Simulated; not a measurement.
# Single-point calculation, with input and output: Ga₂AsP

System: Ga₂AsP (4 atoms in the cell).
Method: DFT, PBEsol, plane waves, PAW, no spin polarisation.

The structure was built on a prototype by a generator; it need not be a known phase. Some settings of this run were made unusual or wrong on purpose. The geometry comes from this level: r2SCAN. Figures and captions count atoms from 1; the log counts them from 0 in places.

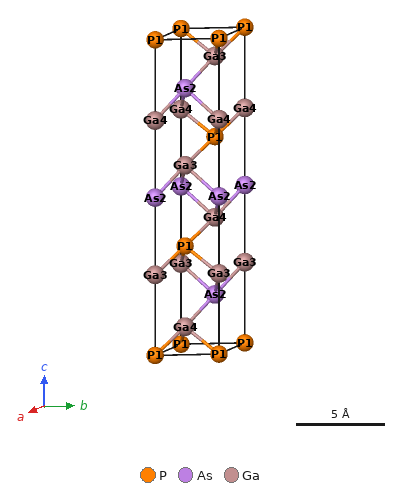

Fig. 1: The structure as given in the input (ball-and-stick view of the cell 3 times as large as that of the calculation, set on its symmetry axes, seen slightly off an axis; atoms are numbered from 1 in the order of the input). An atom can appear more than once, as a periodic image.

## The input
```yaml
crystal:
  lattice:
    - [1.8336328587, 1.0586484246, 6.1219575958]
    - [-1.8336328587, 1.0586484246, 6.1219575958]
    - [0.0, -2.1172968491, 6.1219575958]
  atoms:
    - { symbol: P, position: [1.0, 0.0, 0.0] }
    - { symbol: As, position: [0.5, 0.5, 0.5] }
    - { symbol: Ga, position: [0.2556345104, 0.2556345104, 0.2556345104] }
    - { symbol: Ga, position: [0.7443654896, 0.7443654896, 0.7443654896] }
kpoints:
  mp_grid: { grid: [6, 6, 6] }
hamiltonian:
  xc: pbesol
scf:
  occupations: { method: fermi_dirac, width: 0.02 }
  n_extra_bands: 5
  max_iter: 97
output:
  forces: true
  stress: true
  eigenvalues: true
total_charge: -0.05
```

Run on 4 threads of Arm Neoverse N1, 112 GiB of memory available, shared host.

Run as:
```bash
dft run input.yaml --threads 4 --pin off --max-ram 3686MiB --backend cpu --events-out ev --progress --plain --runs-dir out
```

## Log
```
basis.fft_grid_basis auto: the FFT boxes are laid along the combinations [[1, 0, -1], [0, 1, -1], [0, 0, 1]] of the cell's own vectors, 3.667, 3.667 and 6.478 Å long. The dense box has 25×25×45 points. Along the cell's own vectors, as sized, it would have 45×45×45, 3.24 times as many. Of the 12 symmetry operations that the crystal satisfies within crystal.symmetry.tolerance (time reversal apart; of a slab, those that keep its plane) the dense box along the cell's own vectors carries 12, and the one as laid loses 8 of those. basis.fft_grid_basis: typed keeps the cell's own vectors: state it where this run's energies or levels are differenced outside the engine with another run's, or held beside a run that keeps those vectors.
scf.n_extra_bands = 5 over 24 filled bands (N_el = 46.0): the run solves 29 bands
Engine: dft, aarch64-unknown-linux-gnu
Pseudopotentials: kind: paw
Pseudopotential: P, paw, valence charge 5, recommended cutoff 420 eV (normal), P.paw
Pseudopotential: As, paw, valence charge 15, recommended cutoff 420 eV (normal), As.paw
Pseudopotential: Ga, paw, valence charge 13, recommended cutoff 420 eV (normal), Ga.paw
Functional definition: PBEsol
  exchange = pbesol_x
  correlation = pbesol_c
Crystal: 4 atoms, lattice volume = 71.303 Å³
Basis set: ecut = 420 eV, 1413 PW (Γ), FFT grids on a1−a3, a2−a3, a3, exchange–correlation on 50×50×90 points (8 copies of the dense FFT grid, shifted against one another)
Bands: 29, of which v1, the nominal top of the filled ones, is band 23 counted from 1 (22 counted from 0)
Symmetry: 12 space group operations
Space group: R-3m (ITA 166), of the structure as read, at distance tolerance 4.1e-5 Å
k-points: 32 of 216
Non-local potential: P, projectors of the file, l = 0: 2, l = 1: 2, l = 2: 2
Non-local potential: As, projectors of the file, l = 0: 2, l = 1: 2, l = 2: 3, l = 3: 1
Non-local potential: Ga, projectors of the file, l = 0: 2, l = 1: 2, l = 2: 3, l = 3: 1
PAW form: soft (Blöchl's): semilocal exchange-correlation on the pseudo side does not see the compensation charge
PAW frozen core: P, regenerated for the run's functional, and the local potential with it (the file was generated under x = pbe(κ = 0.804, μ = 0.2195149727645171), c = pbe(β = 0.06672455060314922))
PAW frozen core: As, regenerated for the run's functional, and the local potential with it (the file was generated under x = pbe(κ = 0.804, μ = 0.2195149727645171), c = pbe(β = 0.06672455060314922))
PAW frozen core: Ga, regenerated for the run's functional, and the local potential with it (the file was generated under x = pbe(κ = 0.804, μ = 0.2195149727645171), c = pbe(β = 0.06672455060314922))
PAW one-centre angular grid: P, 110 points (default); XC on 64 Gauss nodes
PAW one-centre angular grid: As, 590 points (default); XC on 64 Gauss nodes
PAW one-centre angular grid: Ga, 590 points (default); XC on 64 Gauss nodes
Initial density: superposition of atomic densities (neutral atoms scaled as one to the charged cell's electrons: chi_scale 0, normalization atom), corrected by the library's trained network
Initial wavefunctions: pseudopotential atomic-orbital guess
Functional: x = pbesol(κ = 0.804, μ = 0.12345679012345678), c = pbesol(β = 0.046)
SCF iter   1: F=—  HF=-13039.254948 eV  |F-HF|=—  |Δ(HF+E_count)|=         —  Δρ=8.40e-3  dr2=6.30e-2  ethr=1.77e-3  ⟨swp⟩=6.7  Hψ=4173  notcnv=0
preconditioner: auto → Resta (q_TF=auto, 2.537 Å⁻¹)  ε∞=4.3  [insulator: Δε(μ)=0.057 eV  Ē_g=14.430 eV  σ=0.020 eV  W_gap=0.59  n_scr=22 (ndim 8)  ℏωp=26.4 eV  f_vac=0.000  D(μ)=3.00/eV (n_scr^D=28)  ε∞_Penn≈4.3]
SCF iter   2: F=—  HF=-13039.237219 eV  |F-HF|=—  |Δ(HF+E_count)|=   1.77e-2  Δρ=4.09e-3  dr2=1.65e-2  ethr=1.37e-4  ⟨swp⟩=2.4  Hψ=1359  notcnv=0  defer=44
preconditioner: auto → Kerker (q_TF=auto, 2.537 Å⁻¹)  [metal: Δε(μ)=0.044 eV  Ē_g=14.500 eV  σ=0.020 eV  W_gap=0.49  n_scr=22 (ndim 8)  ℏωp=26.4 eV  f_vac=0.000  D(μ)=3.27/eV (n_scr^D=28)]
SCF iter   3: F=—  HF=-13039.232513 eV  |F-HF|=—  |Δ(HF+E_count)|=   4.71e-3  Δρ=8.52e-4  dr2=6.92e-4  ethr=3.58e-5  ⟨swp⟩=2.4  Hψ=1229  notcnv=0  defer=44
SCF iter   4: F=—  HF=-13039.232291 eV  |F-HF|=—  |Δ(HF+E_count)|=   2.22e-4  Δρ=5.38e-4  dr2=1.27e-4  ethr=1.50e-6  ⟨swp⟩=2.0  Hψ=1588  notcnv=0  defer=44
SCF iter   5: F=—  HF=-13039.232309 eV  |F-HF|=—  |Δ(HF+E_count)|=   1.86e-5  Δρ=1.86e-4  dr2=2.09e-5  ethr=2.76e-7  ⟨swp⟩=2.0  Hψ=1453  notcnv=0  defer=44
SCF iter   6: F=—  HF=-13039.232287 eV  |F-HF|=—  |Δ(HF+E_count)|=   2.26e-5  Δρ=1.02e-4  dr2=3.76e-6  ethr=4.55e-8  ⟨swp⟩=2.0  Hψ=1523  notcnv=0  defer=44
SCF iter   7: F=—  HF=-13039.232287 eV  |F-HF|=—  |Δ(HF+E_count)|=   1.98e-8  Δρ=2.23e-5  dr2=6.70e-7  ethr=8.17e-9  ⟨swp⟩=2.0  Hψ=1607  notcnv=0  defer=44
SCF iter   8: F=-13039.232287 eV  HF=-13039.232287 eV  |F-HF|=7.54e-8  |Δ(HF+E_count)|=   2.29e-8  Δρ=9.39e-6  dr2=7.73e-8  ethr=2.17e-10  ⟨swp⟩=8.1  Hψ=5174  notcnv=0
SCF 1 converged in 8 iterations: F = -13039.232287 eV  dr2 = 7.73e-8
  greatest PAW one-centre occupation: 0.999 electrons in one spin orbital (limit 2), on the As atom at site 1 (counted from 0), in its partial waves of l = 2
```

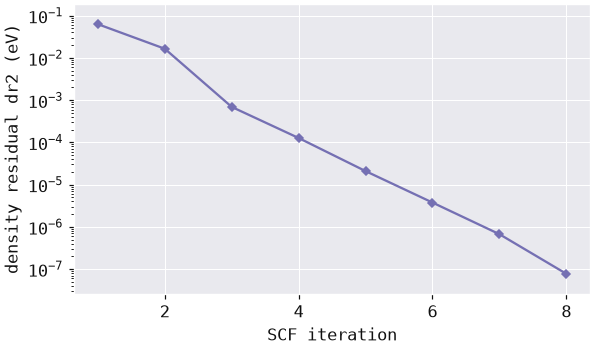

Fig. 2: Convergence of the self-consistent field: density residual dr2 against the SCF iteration. The residual falls at every step.

```
SCF converged after 8 iterations
Free energy (F): -13039.232287 eV
Harris-Foulkes:  -13039.232287 eV  (|F-HF|=7.54e-8)
Internal energy: -13039.228145 eV  (E = F + TS)
E sigma→0 (E₀):  -13039.230216 eV
Entropy (-TS):   -0.004141 eV (-1.035 meV/atom)
Fermi energy:    10.071126 eV
--- Per-component energies (eV) ---
  E_band       = -268.824654
  E_kinetic    = 405.146325
  E_local      = -5519.848687  (includes V_loc(G=0)·N_el)
  E_nonlocal   = 216.841134
  E_hartree    = 2741.831129
  E_xc         = -277.862691
  E_vxc        = -257.568110  (∫ρ·V_xc dr)
  E_paw        = -6244.885821  (= ΣΔE_a)
  E_vpaw       = -597.072505  (= ΣTr[D̂ρ^β])
  E_aug_tail   = -0.000249  (compensation charges beyond the density's cutoff)
  E_ewald      = -4363.187766
  E_core_change = 2.738480  (= ΣΔE_core)
  E_smearing   = -0.004141  (= −TS)
  E_closure    = -0.000000  (closes the sum)
  E_deformation_potential = -0.830480  (in the stress; not in F)
  Σ components = -13039.232287   (vs F -13039.232287, Δ=0.00e0)
--- Forces (eV/Å), atoms counted from 1 ---
  atom   1  P      0.00000000     0.00000000    -0.00000000
  atom   2  As     0.00000000    -0.00000000     0.00000000
  atom   3  Ga     0.00000000     0.00000000     0.10821862
  atom   4  Ga    -0.00000000    -0.00000000    -0.10821862
  max |Σ_I F_I| component: 1.39e-17 eV/Å
--- Stress (GPa, compression-positive) ---
       -2.441230      -0.000000      -0.000000
       -0.000000      -2.441230       0.000000
       -0.000000       0.000000       0.162486
  P = ⅓ Tr σ = -1.5733 GPa (-15.733 kbar)
--- Band table (eV; the first three rows and the last of 32) ---
  k-point 0: bands = ["-25.3488", "-25.3488", "-25.3174", "-25.3174", "-25.3032", "-4.6814", "-4.6814", "-4.6428", "-4.6428", "-4.6337", "-4.6225", "-4.6222", "-4.6222", "-4.5789", "-4.5789", "-3.3220", "-0.7893", "2.1047", "9.9105", "9.9105", "9.9189", "10.6904", "10.6904", "10.9172", "13.0902", "13.1200", "13.1200", "15.0964", "17.0429"]
  k-point 1: bands = ["-25.3488", "-25.3478", "-25.3178", "-25.3175", "-25.3027", "-4.7164", "-4.6711", "-4.6604", "-4.6423", "-4.6285", "-4.6204", "-4.6143", "-4.6120", "-4.5915", "-4.5780", "-2.9434", "-0.4971", "2.5443", "7.5299", "7.9724", "9.2846", "9.7283", "9.9849", "11.6273", "13.0637", "14.4080", "14.8837", "15.2164", "16.1900"]
  k-point 2: bands = ["-25.3489", "-25.3458", "-25.3186", "-25.3177", "-25.3016", "-4.7718", "-4.7127", "-4.6584", "-4.6410", "-4.6357", "-4.6196", "-4.5985", "-4.5900", "-4.5875", "-4.5723", "-1.8360", "0.1177", "3.4504", "5.0327", "5.4672", "8.4459", "8.9813", "9.1050", "10.4377", "11.1168", "15.2069", "15.9850", "16.0806", "16.7042"]
  k-point 31: bands = ["-25.3488", "-25.3488", "-25.3174", "-25.3174", "-25.3032", "-4.6671", "-4.6671", "-4.6556", "-4.6556", "-4.6317", "-4.6212", "-4.6120", "-4.6120", "-4.5906", "-4.5906", "-2.5303", "-2.3772", "5.2498", "5.4730", "9.8627", "9.8627", "10.5309", "10.5309", "12.9854", "13.4294", "14.4434", "14.4434", "15.3926", "15.3926"]
```

## What the run reported

- outcome: converged
- space group (tolerance 0.01 Å): R-3m (166)
- electrons treated: 46.050
- free energy: −13039.2323 eV
- Fermi energy: 10.071 eV
- pressure: −1.57 GPa
- largest force (length of the vector): 0.108 eV/Å
- wall time: 2.5 s (CPU time 8.2 s)
- peak memory: 0.42 GiB

## Diagnosis

Some settings of this run were drawn to be unusual or wrong. It converged; results that depend on the unusual settings are not reference values. The cell is charged and computed with a neutralising background, so its energy and pressure depend on the cell and aren't those of a real crystal.
